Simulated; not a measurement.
# Al4Si3: a trial structure relaxed, part 2 of 3

Where does this trial cell of Al4Si3 go when cell and atoms are let free?

DFT PBE, scalar-relativistic, plane waves, PAW. Earlier steps stand in the parts before.

## Step 3: Rough relaxation on the coarse mesh

input.yaml, as its differences from that of step 2:

```diff
@@ -26 +26,6 @@
   eigenvalues: true
+relax:
+  adjacent_minimum: "off"
+  f_tol: 0.04
+  max_steps: 70
+  cell: { stress_tol: 0.4 }
```

The run is started by

```console
$ dft run input.yaml --threads 1 --pin off --max-ram 2048MiB --backend cpu --events-out ev --progress --plain --runs-dir out
```

Output:

```text
Warning: RAYON_NUM_THREADS=1 ignored (pool sized by the plan → 1); use --threads N
Engine: dft, x86_64-unknown-linux-gnu
Pseudopotentials: kind: paw
Pseudopotential: Al, paw, valence charge 3, recommended cutoff 420 eV (normal), Al.paw
Pseudopotential: Si, paw, valence charge 4, recommended cutoff 420 eV (normal), Si.paw
Functional definition: PBE
  parameter kappa = 0.804
  parameter beta = 0.06672455060314922
  exchange = pbe_x(kappa = kappa, mu = beta*pi^2/3)
  correlation = pbe_c(beta = beta)
Crystal: 7 atoms, lattice volume = 125.853 Å³
Basis set: ecut = 420 eV, 2469 PW (Γ), exchange–correlation on 54×54×144 points (8 copies of the dense FFT grid, shifted against one another)
Bands: 19, of which v1, the nominal top of the filled ones, is band 12 counted from 1 (11 counted from 0)
Symmetry: 24 space group operations
Space group: P6/mmm (ITA 191), of the structure as read, at distance tolerance 5.0e-5 Å
k-points: 14 of 72
Non-local potential: Al, projectors of the file, l = 0: 2, l = 1: 2, l = 2: 1
Non-local potential: Si, projectors of the file, l = 0: 2, l = 1: 2, l = 2: 2
PAW form: soft (Blöchl's): semilocal exchange-correlation on the pseudo side does not see the compensation charge
PAW one-centre angular grid: Al, 110 points (default); XC on 64 Gauss nodes
PAW one-centre angular grid: Si, 110 points (default); XC on 64 Gauss nodes
Initial density: superposition of atomic densities (neutral atoms: chi_scale 0, normalization atom), corrected by the library's trained network
Initial wavefunctions: pseudopotential atomic-orbital guess
Functional: x = pbe(κ = 0.804, μ = 0.2195149727645171), c = pbe(β = 0.06672455060314922)
SCF iter   1: F=—  HF=-4014.399781 eV  |F-HF|=—  |Δ(HF+E_count)|=         —  Δρ=3.78e-2  dr2=2.80e1  ethr=1.77e-3  ⟨swp⟩=10.5  Hψ=2232  notcnv=0  defer=2
preconditioner: auto → LDOS  [metal: Δε(μ)=0.071 eV  Ē_g=8.736 eV  σ=0.100 eV  W_gap=0.38  n_scr=24 (ndim 8)  ℏωp=16.2 eV  f_vac=0.135  D(μ)=6.68/eV (n_scr^D=52)  β→1.0]
SCF iter   2: F=—  HF=-4013.566604 eV  |F-HF|=—  |Δ(HF+E_count)|=   8.33e-1  Δρ=1.74e-2  dr2=1.59e0  ethr=1.77e-3  ⟨swp⟩=3.1  Hψ=649  notcnv=0  defer=26
SCF iter   3: F=—  HF=-4015.771131 eV  |F-HF|=—  |Δ(HF+E_count)|=    2.20e0  Δρ=4.27e-2  dr2=3.62e1  ethr=1.77e-3  ⟨swp⟩=4.0  Hψ=773  notcnv=0  defer=19  recentre
SCF iter   4: F=—  HF=-4013.361592 eV  |F-HF|=—  |Δ(HF+E_count)|=    2.41e0  Δρ=4.22e-3  dr2=1.27e-1  ethr=1.77e-3  ⟨swp⟩=2.9  Hψ=636  notcnv=0  defer=23
SCF iter   5: F=—  HF=-4013.372690 eV  |F-HF|=—  |Δ(HF+E_count)|=   1.11e-2  Δρ=5.03e-3  dr2=4.73e-1  ethr=5.29e-4  ⟨swp⟩=2.2  Hψ=411  notcnv=0  defer=21  recentre
SCF iter   6: F=—  HF=-4013.366228 eV  |F-HF|=—  |Δ(HF+E_count)|=   6.46e-3  Δρ=3.81e-3  dr2=3.00e-1  ethr=5.29e-4  ⟨swp⟩=1.0  Hψ=243  notcnv=0  defer=21
SCF iter   7: F=—  HF=-4013.373360 eV  |F-HF|=—  |Δ(HF+E_count)|=   7.13e-3  Δρ=4.89e-3  dr2=5.19e-1  ethr=5.29e-4  ⟨swp⟩=1.0  Hψ=332  notcnv=0  defer=22
SCF iter   8: F=—  HF=-4013.363141 eV  |F-HF|=—  |Δ(HF+E_count)|=   1.02e-2  Δρ=2.51e-3  dr2=1.40e-1  ethr=5.29e-4  ⟨swp⟩=1.0  Hψ=289  notcnv=0  defer=22
SCF iter   9: F=—  HF=-4013.360433 eV  |F-HF|=—  |Δ(HF+E_count)|=   2.71e-3  Δρ=8.19e-4  dr2=1.49e-2  ethr=5.29e-4  ⟨swp⟩=1.0  Hψ=243  notcnv=0  defer=22
SCF iter  10: F=—  HF=-4013.360126 eV  |F-HF|=—  |Δ(HF+E_count)|=   3.07e-4  Δρ=5.37e-5  dr2=4.28e-5  ethr=6.22e-5  ⟨swp⟩=1.0  Hψ=243  notcnv=0  defer=22
SCF iter  11: F=—  HF=-4013.360433 eV  |F-HF|=—  |Δ(HF+E_count)|=   3.07e-4  Δρ=1.65e-5  dr2=5.47e-6  ethr=1.78e-7  ⟨swp⟩=1.4  Hψ=261  notcnv=0  defer=22
SCF iter  12: F=-4013.360433 eV  HF=-4013.360433 eV  |F-HF|=3.12e-8  |Δ(HF+E_count)|=   2.93e-8  Δρ=4.45e-6  dr2=4.72e-8  ethr=4.17e-10  ⟨swp⟩=13.4  Hψ=1709  notcnv=0
SCF 1 converged in 12 iterations: F = -4013.360433 eV  dr2 = 4.72e-8
relax step   1: F+E_penalty+E_count = -4013.36043323 eV  Δ(F+E_penalty+E_count) = +0.000e0 eV  max|allowed force component| = 6.762e-30 eV/Å  Δτ_max = 0.0000 Å  P = +138.643 GPa  Ω = 125.853 Å³  (12 SCF iters, dr2 threshold 1.00e-7 eV, accepted)
Crystal: 7 atoms, lattice volume = 138.397 Å³
Basis set: ecut = 420 eV, 2781 PW (Γ), exchange–correlation on 54×54×144 points (8 copies of the dense FFT grid, shifted against one another)
Initial density: handed on by an earlier stage of this run
Initial wavefunctions: those handed on with the density
SCF iter   1: F=—  HF=-4027.180326 eV  |F-HF|=—  |Δ(HF+E_count)|=         —  Δρ=1.84e-2  dr2=1.50e0  ethr=3.10e-3  ⟨swp⟩=10.9  Hψ=1699  notcnv=0  defer=1
preconditioner: auto → LDOS  [metal: Δε(μ)=0.072 eV  Ē_g=8.275 eV  σ=0.100 eV  W_gap=0.35  n_scr=24 (ndim 8)  ℏωp=15.5 eV  f_vac=0.129  D(μ)=4.47/eV (n_scr^D=36)  β→1.0]
SCF iter   2: F=—  HF=-4026.837374 eV  |F-HF|=—  |Δ(HF+E_count)|=   3.43e-1  Δρ=5.25e-3  dr2=4.82e-2  ethr=3.10e-3  ⟨swp⟩=2.1  Hψ=584  notcnv=0  defer=16
SCF iter   3: F=—  HF=-4026.846051 eV  |F-HF|=—  |Δ(HF+E_count)|=   8.68e-3  Δρ=2.60e-3  dr2=1.14e-1  ethr=2.01e-4  ⟨swp⟩=2.4  Hψ=489  notcnv=0  defer=16
SCF iter   4: F=—  HF=-4026.840838 eV  |F-HF|=—  |Δ(HF+E_count)|=   5.21e-3  Δρ=1.22e-3  dr2=3.39e-3  ethr=2.01e-4  ⟨swp⟩=1.1  Hψ=380  notcnv=0  defer=16
SCF iter   5: F=—  HF=-4026.840373 eV  |F-HF|=—  |Δ(HF+E_count)|=   4.65e-4  Δρ=5.56e-4  dr2=6.26e-4  ethr=1.41e-5  ⟨swp⟩=2.4  Hψ=396  notcnv=0  defer=16
SCF iter   6: F=—  HF=-4026.840299 eV  |F-HF|=—  |Δ(HF+E_count)|=   7.35e-5  Δρ=1.50e-4  dr2=8.71e-5  ethr=2.61e-6  ⟨swp⟩=2.1  Hψ=375  notcnv=0  defer=16
SCF iter   7: F=—  HF=-4026.840284 eV  |F-HF|=—  |Δ(HF+E_count)|=   1.54e-5  Δρ=3.34e-5  dr2=9.70e-6  ethr=3.63e-7  ⟨swp⟩=2.4  Hψ=406  notcnv=0  defer=16
SCF iter   8: F=—  HF=-4026.840283 eV  |F-HF|=—  |Δ(HF+E_count)|=   3.43e-7  Δρ=8.18e-6  dr2=7.19e-7  ethr=4.04e-8  ⟨swp⟩=1.4  Hψ=288  notcnv=0  defer=16
SCF iter   9: F=-4026.840283 eV  HF=-4026.840283 eV  |F-HF|=4.43e-8  |Δ(HF+E_count)|=   8.54e-8  Δρ=1.81e-6  dr2=4.76e-8  ethr=2.92e-9  ⟨swp⟩=11.6  Hψ=1383  notcnv=0
SCF 2 converged in 9 iterations: F = -4026.840283 eV  dr2 = 4.76e-8
relax step   2: F+E_penalty+E_count = -4026.84028335 eV  Δ(F+E_penalty+E_count) = -1.348e1 eV  max|allowed force component| = 3.091e-30 eV/Å  Δτ_max = 0.0000 Å  P = +92.628 GPa  Ω = 138.397 Å³  energy of the carried Pulay correction = -3.677e-3 eV  (9 SCF iters, dr2 threshold 7.00e-7 eV, accepted)
Crystal: 7 atoms, lattice volume = 151.499 Å³
Basis set: ecut = 420 eV, 2907 PW (Γ), exchange–correlation on 54×54×144 points (8 copies of the dense FFT grid, shifted against one another)
iter 1 solved again at ethr=2.61e-3 eV; its pass at ethr=3.10e-3 eV (dr2=6.26e-1 eV) is discarded
SCF iter   1: F=—  HF=-4036.389210 eV  |F-HF|=—  |Δ(HF+E_count)|=         —  Δρ=1.37e-2  dr2=6.07e-1  ethr=2.61e-3  ⟨swp⟩=1.1  Hψ=1955  notcnv=0
preconditioner: auto → LDOS  [metal: Δε(μ)=0.142 eV  Ē_g=7.966 eV  σ=0.100 eV  W_gap=0.49  n_scr=24 (ndim 8)  ℏωp=14.8 eV  f_vac=0.118  D(μ)=3.75/eV (n_scr^D=24)  β→1.0]
SCF iter   2: F=—  HF=-4036.186917 eV  |F-HF|=—  |Δ(HF+E_count)|=   2.02e-1  Δρ=9.76e-3  dr2=1.18e0  ethr=2.53e-3  ⟨swp⟩=2.8  Hψ=583  notcnv=0  defer=2
SCF iter   3: F=—  HF=-4036.140608 eV  |F-HF|=—  |Δ(HF+E_count)|=   4.63e-2  Δρ=3.27e-3  dr2=3.46e-2  ethr=2.53e-3  ⟨swp⟩=1.6  Hψ=381  notcnv=0  defer=5
SCF iter   4: F=—  HF=-4036.136528 eV  |F-HF|=—  |Δ(HF+E_count)|=   4.08e-3  Δρ=1.94e-3  dr2=1.22e-2  ethr=1.44e-4  ⟨swp⟩=2.4  Hψ=417  notcnv=0  defer=20
SCF iter   5: F=—  HF=-4036.133889 eV  |F-HF|=—  |Δ(HF+E_count)|=   2.64e-3  Δρ=7.49e-4  dr2=2.68e-3  ethr=5.09e-5  ⟨swp⟩=2.6  Hψ=400  notcnv=0  defer=20
SCF iter   6: F=—  HF=-4036.133434 eV  |F-HF|=—  |Δ(HF+E_count)|=   4.55e-4  Δρ=1.69e-4  dr2=2.35e-4  ethr=1.12e-5  ⟨swp⟩=2.3  Hψ=394  notcnv=0  defer=20
SCF iter   7: F=—  HF=-4036.133241 eV  |F-HF|=—  |Δ(HF+E_count)|=   1.93e-4  Δρ=3.65e-5  dr2=1.62e-5  ethr=9.77e-7  ⟨swp⟩=1.8  Hψ=355  notcnv=0  defer=20
SCF iter   8: F=—  HF=-4036.133243 eV  |F-HF|=—  |Δ(HF+E_count)|=   1.38e-6  Δρ=1.04e-5  dr2=2.04e-6  ethr=6.75e-8  ⟨swp⟩=1.9  Hψ=293  notcnv=0  defer=20
SCF iter   9: F=-4036.133242 eV  HF=-4036.133243 eV  |F-HF|=3.87e-7  |Δ(HF+E_count)|=   2.48e-8  Δρ=4.43e-6  dr2=4.05e-7  ethr=2.92e-9  ⟨swp⟩=11.6  Hψ=1364  notcnv=0
SCF 3 converged in 9 iterations: F = -4036.133242 eV  dr2 = 4.05e-7
relax step   3: F+E_penalty+E_count = -4036.13324229 eV  Δ(F+E_penalty+E_count) = -9.293e0 eV  max|allowed force component| = 4.009e-29 eV/Å  Δτ_max = 0.0000 Å  P = +60.250 GPa  Ω = 151.499 Å³  energy of the carried Pulay correction = -7.133e-3 eV  (9 SCF iters, dr2 threshold 7.00e-7 eV, accepted)
[... from here on, the SCF cycles and remarks between the steps are left out ...]
relax step   4: F+E_penalty+E_count = -4042.54646492 eV  Δ(F+E_penalty+E_count) = -6.413e0 eV  max|allowed force component| = 4.161e-31 eV/Å  Δτ_max = 0.0000 Å  P = +38.223 GPa  Ω = 162.164 Å³  energy of the carried Pulay correction = -9.494e-3 eV  (8 SCF iters, dr2 threshold 7.00e-7 eV, accepted)
relax step   5: F+E_penalty+E_count = -4046.57955053 eV  Δ(F+E_penalty+E_count) = -4.033e0 eV  max|allowed force component| = 2.228e-30 eV/Å  Δτ_max = 0.0000 Å  P = +22.846 GPa  Ω = 175.853 Å³  energy of the carried Pulay correction = -1.246e-2 eV  (7 SCF iters, dr2 threshold 7.00e-7 eV, accepted)
relax step   6: F+E_penalty+E_count = -4048.92432182 eV  Δ(F+E_penalty+E_count) = -2.345e0 eV  max|allowed force component| = 8.264e-30 eV/Å  Δτ_max = 0.0000 Å  P = +11.598 GPa  Ω = 189.724 Å³  energy of the carried Pulay correction = -1.517e-2 eV  (9 SCF iters, dr2 threshold 7.00e-7 eV, accepted)
relax step   7: F+E_penalty+E_count = -4050.06947714 eV  Δ(F+E_penalty+E_count) = -1.145e0 eV  max|allowed force component| = 2.183e-30 eV/Å  Δτ_max = 0.0000 Å  P = +4.602 GPa  Ω = 201.351 Å³  energy of the carried Pulay correction = -1.710e-2 eV  (7 SCF iters, dr2 threshold 7.00e-7 eV, accepted)
relax step   8: F+E_penalty+E_count = -4050.46346503 eV  Δ(F+E_penalty+E_count) = -3.940e-1 eV  max|allowed force component| = 4.360e-31 eV/Å  Δτ_max = 0.0000 Å  P = +1.059 GPa  Ω = 201.572 Å³  energy of the carried Pulay correction = -1.660e-2 eV  (7 SCF iters, dr2 threshold 7.00e-7 eV, accepted)
relax step   9: F+E_penalty+E_count = -4050.64605202 eV  Δ(F+E_penalty+E_count) = -1.826e-1 eV  max|allowed force component| = 2.993e-31 eV/Å  Δτ_max = 0.0000 Å  P = -0.630 GPa  Ω = 195.190 Å³  energy of the carried Pulay correction = -1.491e-2 eV  (6 SCF iters, dr2 threshold 7.00e-7 eV, accepted)
relax step  10: F+E_penalty+E_count = -4050.91163469 eV  Δ(F+E_penalty+E_count) = -2.656e-1 eV  max|allowed force component| = 1.371e-30 eV/Å  Δτ_max = 0.0000 Å  P = -1.491 GPa  Ω = 185.588 Å³  energy of the carried Pulay correction = -1.258e-2 eV  (6 SCF iters, dr2 threshold 7.00e-7 eV, accepted)
relax step  11: F+E_penalty+E_count = -4051.34213588 eV  Δ(F+E_penalty+E_count) = -4.305e-1 eV  max|allowed force component| = 6.010e-31 eV/Å  Δτ_max = 0.0000 Å  P = -2.242 GPa  Ω = 175.606 Å³  energy of the carried Pulay correction = -1.007e-2 eV  (6 SCF iters, dr2 threshold 7.00e-7 eV, accepted)
relax step  12: F+E_penalty+E_count = -4051.85357349 eV  Δ(F+E_penalty+E_count) = -5.114e-1 eV  max|allowed force component| = 3.334e-31 eV/Å  Δτ_max = 0.0000 Å  P = -2.814 GPa  Ω = 165.097 Å³  energy of the carried Pulay correction = -7.293e-3 eV  (6 SCF iters, dr2 threshold 7.00e-7 eV, accepted)
relax step  13: F+E_penalty+E_count = -4052.39411170 eV  Δ(F+E_penalty+E_count) = -5.405e-1 eV  max|allowed force component| = 1.038e-30 eV/Å  Δτ_max = 0.0000 Å  P = -3.223 GPa  Ω = 154.162 Å³  energy of the carried Pulay correction = -4.242e-3 eV  (6 SCF iters, dr2 threshold 7.00e-7 eV, accepted)
relax step  14: F+E_penalty+E_count = -4052.91265884 eV  Δ(F+E_penalty+E_count) = -5.185e-1 eV  max|allowed force component| = 1.193e-30 eV/Å  Δτ_max = 0.0000 Å  P = -2.440 GPa  Ω = 143.054 Å³  energy of the carried Pulay correction = -9.329e-4 eV  (6 SCF iters, dr2 threshold 7.00e-7 eV, accepted)
relax step  15: F+E_penalty+E_count = -4053.41550899 eV  Δ(F+E_penalty+E_count) = -5.029e-1 eV  max|allowed force component| = 2.395e-31 eV/Å  Δτ_max = 0.0000 Å  P = -0.093 GPa  Ω = 131.950 Å³  energy of the carried Pulay correction = +2.634e-3 eV  (6 SCF iters, dr2 threshold 7.00e-7 eV, accepted)
relax step  16: F+E_penalty+E_count = -4053.88490607 eV  Δ(F+E_penalty+E_count) = -4.694e-1 eV  max|allowed force component| = 5.198e-31 eV/Å  Δτ_max = 0.0000 Å  P = +5.001 GPa  Ω = 122.047 Å³  energy of the carried Pulay correction = +6.144e-3 eV  (6 SCF iters, dr2 threshold 7.00e-7 eV, accepted)
relax step  17: F+E_penalty+E_count = -4053.97334215 eV  Δ(F+E_penalty+E_count) = -8.844e-2 eV  max|allowed force component| = 1.902e-31 eV/Å  Δτ_max = 0.0000 Å  P = +11.356 GPa  Ω = 114.999 Å³  energy of the carried Pulay correction = +8.990e-3 eV  (6 SCF iters, dr2 threshold 7.00e-7 eV, accepted)
relax step  18: F+E_penalty+E_count = -4054.43191648 eV  Δ(F+E_penalty+E_count) = -4.586e-1 eV  max|allowed force component| = 4.132e-31 eV/Å  Δτ_max = 0.0000 Å  P = -0.645 GPa  Ω = 130.504 Å³  energy of the carried Pulay correction = +3.962e-3 eV  (6 SCF iters, dr2 threshold 7.00e-7 eV, accepted)
relax step  19: F+E_penalty+E_count = -4054.46650685 eV  Δ(F+E_penalty+E_count) = -3.459e-2 eV  max|allowed force component| = 1.601e-30 eV/Å  Δτ_max = 0.0000 Å  P = +0.262 GPa  Ω = 129.500 Å³  energy of the carried Pulay correction = +4.426e-3 eV  (5 SCF iters, dr2 threshold 7.00e-7 eV, accepted)
relax step  20: F+E_penalty+E_count = -4054.46914073 eV  Δ(F+E_penalty+E_count) = -2.634e-3 eV  max|allowed force component| = 3.606e-30 eV/Å  Δτ_max = 0.0000 Å  P = -0.034 GPa  Ω = 129.772 Å³  energy of the carried Pulay correction = +4.315e-3 eV  (4 SCF iters, dr2 threshold 7.00e-7 eV, accepted)
relax step  21: F+E_penalty+E_count = -4055.02200435 eV  Δ(F+E_penalty+E_count) = -5.529e-1 eV  max|allowed force component| = 1.465e-30 eV/Å  Δτ_max = 0.0000 Å  P = +1.162 GPa  Ω = 129.772 Å³  stress off target by 1.76e0 GPa  SCF on the basis re-selected at this cell (its energy is not comparable with the rows above)  (6 SCF iters)
relax step  22: F+E_penalty+E_count = -4055.03715735 eV  Δ(F+E_penalty+E_count) = -1.515e-2 eV  max|allowed force component| = 1.109e-31 eV/Å  Δτ_max = 0.0000 Å  P = +0.294 GPa  Ω = 131.836 Å³  energy of the carried Pulay correction = -5.757e-4 eV  (5 SCF iters, dr2 threshold 7.00e-7 eV, accepted)
iter 1 solved again at ethr=6.52e-8 eV; its pass at ethr=3.10e-3 eV (dr2=1.56e-5 eV) is discarded
SCF iter   1: F=—  HF=-4055.037588 eV  |F-HF|=—  |Δ(HF+E_count)|=         —  Δρ=1.44e-5  dr2=5.47e-8  ethr=6.52e-8  ⟨swp⟩=3.4  Hψ=2492  notcnv=0
preconditioner: auto → Kerker (q_TF=auto, 2.054 Å⁻¹)  [metal: Δε(μ)=0.072 eV  Ē_g=6.760 eV  σ=0.100 eV  W_gap=0.35  n_scr=20 (ndim 8)  ℏωp=15.8 eV  f_vac=0.000  D(μ)=3.91/eV (n_scr^D=26)]
SCF iter   2: F=—  HF=-4055.037728 eV  |F-HF|=—  |Δ(HF+E_count)|=   1.41e-4  Δρ=7.76e-6  dr2=2.08e-8  ethr=2.28e-10  ⟨swp⟩=2.0  Hψ=441  notcnv=0
SCF iter   3: F=-4055.037728 eV  HF=-4055.037728 eV  |F-HF|=1.13e-9  |Δ(HF+E_count)|=   1.43e-7  Δρ=1.26e-6  dr2=3.08e-9  ethr=1.87e-11  ⟨swp⟩=4.7  Hψ=1227  notcnv=0
SCF 23 converged in 3 iterations: F = -4055.037728 eV  dr2 = 3.08e-9
relax step  23: F+E_penalty+E_count = -4055.03772822 eV  Δ(F+E_penalty+E_count) = -5.709e-4 eV  max|allowed force component| = 2.759e-31 eV/Å  Δτ_max = 0.0000 Å  P = +0.296 GPa  Ω = 131.836 Å³  stress off target by 3.48e-1 GPa  SCF on the basis re-selected at this cell (its energy is not comparable with the rows above)  (3 SCF iters)
basis re-selected at this cell: Δ(F+E_penalty+E_count) = -5.709e-4 eV, ΔP = +0.002 GPa vs the last step (what re-selecting the basis moved, of the pressure what is left beyond the Pulay correction that the steps carried, after the strain that the cell walked since its last selection, with what the two solves' SCF thresholds leave and, on support functions, any second-order correction that the steps lacked; it is no measure of the basis error at this ecutwfc). This SCF's stress stands 3.48e-1 GPa from its target on what of the cell is left free (relax.cell.stress_tol is 4.00e-1 GPa) and its largest allowed force component is 2.76e-31 eV/Å (relax.f_tol is 4.00e-2 eV/Å): within both
SCF converged after 3 iterations
Free energy (F): -4055.037728 eV
Harris-Foulkes:  -4055.037728 eV  (|F-HF|=1.13e-9)
Internal energy: -4055.018159 eV  (E = F + TS)
E sigma→0 (E₀):  -4055.027943 eV
Entropy (-TS):   -0.019569 eV (-2.796 meV/atom)
Fermi energy:    6.776192 eV
--- Per-component energies (eV) ---
  E_band       = 51.719468
  E_kinetic    = 203.731263
  E_local      = -68.851915  (includes V_loc(G=0)·N_el)
  E_nonlocal   = 121.008613
  E_hartree    = 34.445478
  E_xc         = -321.808642
  E_vxc        = -252.293147  (∫ρ·V_xc dr)
  E_paw        = -3406.254581  (= ΣΔE_a)
  E_vpaw       = -20.766025  (= ΣTr[D̂ρ^β])
  E_aug_tail   = 0.000014  (compensation charges beyond the density's cutoff)
  E_ewald      = -617.288390
  E_smearing   = -0.019569  (= −TS)
  E_closure    = -0.000000  (closes the sum)
  Σ components = -4055.037728   (vs F -4055.037728, Δ=0.00e0)
--- Forces (eV/Å), atoms counted from 1 ---
  atom   1  Al     0.00000000     0.00000000     0.00000000
  atom   2  Al    -0.00000000     0.00000000     0.00000000
  atom   3  Al    -0.00000000     0.00000000     0.00000000
  atom   4  Al     0.00000000     0.00000000     0.00000000
  atom   5  Si     0.00000000     0.00000000     0.00000000
  atom   6  Si    -0.00000000     0.00000000     0.00000000
  atom   7  Si     0.00000000    -0.00000000     0.00000000
  max |Σ_I F_I| component: 3.15e-31 eV/Å
--- Stress (GPa, compression-positive) ---
        0.348332      -0.000000       0.000000
       -0.000000       0.348332      -0.000000
        0.000000      -0.000000       0.192151
  P = ⅓ Tr σ = 0.2963 GPa (2.963 kbar)
--- Band table (eV; the first three rows and the last of 14) ---
  k-point 0: bands = ["-4.9053", "0.2345", "0.2345", "1.2291", "1.3651", "1.6683", "2.2150", "2.2150", "3.7422", "5.6400", "5.6400", "5.9532", "7.7185", "7.7185", "7.9532", "7.9532", "8.8229", "9.8376", "9.8641"]
  k-point 1: bands = ["-4.2777", "-1.8882", "0.8054", "0.8054", "1.9571", "2.6670", "2.6670", "3.3015", "3.3015", "3.5861", "4.0947", "5.5994", "5.5994", "7.3512", "7.9714", "8.7898", "12.1079", "12.4253", "12.4253"]
  k-point 2: bands = ["-4.7438", "-0.8718", "-0.0319", "1.3533", "1.6577", "1.8122", "2.6196", "2.8038", "4.8301", "5.0754", "5.2347", "5.5459", "7.0158", "7.2328", "8.7076", "8.9497", "9.0286", "9.5390", "10.2101"]
  k-point 13: bands = ["-2.6134", "-2.6134", "-1.1762", "-0.3401", "-0.3401", "1.7442", "3.7291", "4.3751", "4.3751", "6.6142", "6.6872", "6.6872", "8.6628", "8.6628", "9.0449", "9.0449", "9.8113", "10.4433", "10.5046"]
--- Relaxed structure (21 steps of the walk, 21 accepted, 2 SCFs on fresh bases) ---
  F+E_penalty+E_count = -4055.03772822 eV   max|allowed force component| = 2.759e-31 eV/Å   (the final SCF, on the basis selected at the relaxed cell)
  cell:  # Å, volume = 131.8358 Å³
    - [5.54559313735641, -2.05988961986638e-34, 3.2670055918473268e-18]
    - [-2.772796568678205, 4.802624536003297, -1.6335027959236618e-18]
    - [8.766210230376377e-18, 4.681871865643895e-33, 4.950015595862638]
  atoms:
    - { symbol: Al, position: [-3.2616784772630795e-34, -2.9965924263596335e-35, -1.1705443184917967e-38] }
    - { symbol: Al, position: [0.5, 3.128341562894011e-35, 0.49999999999999994] }
    - { symbol: Al, position: [-7.903762513089122e-19, 0.5, 0.49999999999999994] }
    - { symbol: Al, position: [0.5, 0.5, 0.49999999999999994] }
    - { symbol: Si, position: [0.5, -8.911055803307324e-35, 4.81482486096809e-35] }
    - { symbol: Si, position: [2.6082378759046606e-37, 0.5, 0.0] }
    - { symbol: Si, position: [0.5, 0.5, 2.407412430484045e-35] }
```

Wall time 62 s (1 thread of Intel Xeon Platinum 8259CL at 2.50GHz (Skylake/Cascade Lake), shared host); peak memory 0.44 GiB.

Relaxation path:

```
step  E - E(step 1) (eV/cell)  largest force component (eV/Å)  pressure (GPa)  volume (Å³)
   1                   0.0000                          0.0000          138.64       125.85
   2                 -13.4799                          0.0000           92.63       138.40
   3                 -22.7728                          0.0000           60.25       151.50
   4                 -29.1860                          0.0000           38.22       162.16
   5                 -33.2191                          0.0000           22.85       175.85
   6                 -35.5639                          0.0000           11.60       189.72
   7                 -36.7090                          0.0000            4.60       201.35
   8                 -37.1030                          0.0000            1.06       201.57
   9                 -37.2856                          0.0000           -0.63       195.19
  10                 -37.5512                          0.0000           -1.49       185.59
  11                 -37.9817                          0.0000           -2.24       175.61
  12                 -38.4931                          0.0000           -2.81       165.10
  13                 -39.0337                          0.0000           -3.22       154.16
  14                 -39.5522                          0.0000           -2.44       143.05
  15                 -40.0551                          0.0000           -0.09       131.95
  16                 -40.5245                          0.0000            5.00       122.05
  17                 -40.6129                          0.0000           11.36       115.00
  18                 -41.0715                          0.0000           -0.64       130.50
  19                 -41.1061                          0.0000            0.26       129.50
  20                 -41.1087                          0.0000           -0.03       129.77
  21                 -41.6616                          0.0000            1.16       129.77
  22                 -41.6767                          0.0000            0.29       131.84
  23                 -41.6773                          0.0000            0.30       131.84
```

Step 1 is the start. Steps 21, 23 each repeat the geometry before them on a plane-wave basis chosen anew, so the energy can jump there without any move.

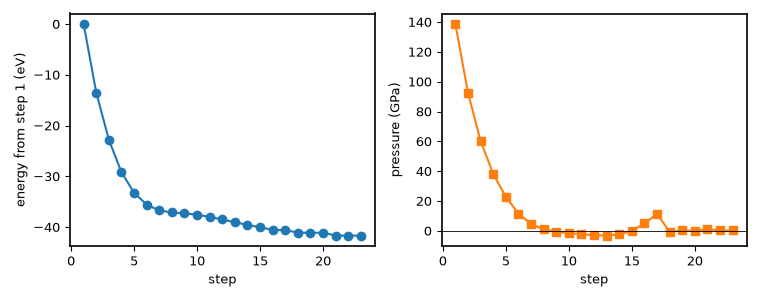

Energy and pressure along the relaxation.

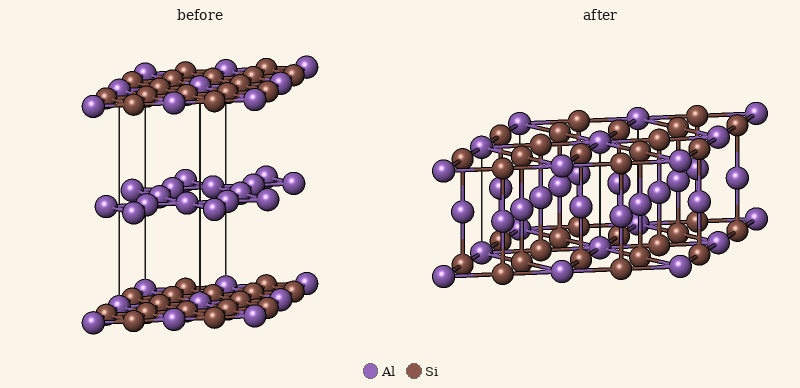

The structure before (left) and after (right) the relaxation, drawn at the same scale.

|  | before | after | change |
| --- | --- | --- | --- |
| a (Å) | 3.783 | 5.546 | +46.6 % |
| b (Å) | 3.783 | 5.546 | +46.6 % |
| c (Å) | 10.152 | 4.950 | -51.2 % |
| volume (Å³/atom) | 17.98 | 18.83 | +4.8 % |
| shortest distance (Å) | 1.892 | 2.475 | +30.8 % |
| space group (0.01 Å) | P6/mmm | P6/mmm | same |

Forces and stress were held to the start's 24 operations: a distortion of lower symmetry was not tested.

(Part 2 of 3 ends here.)
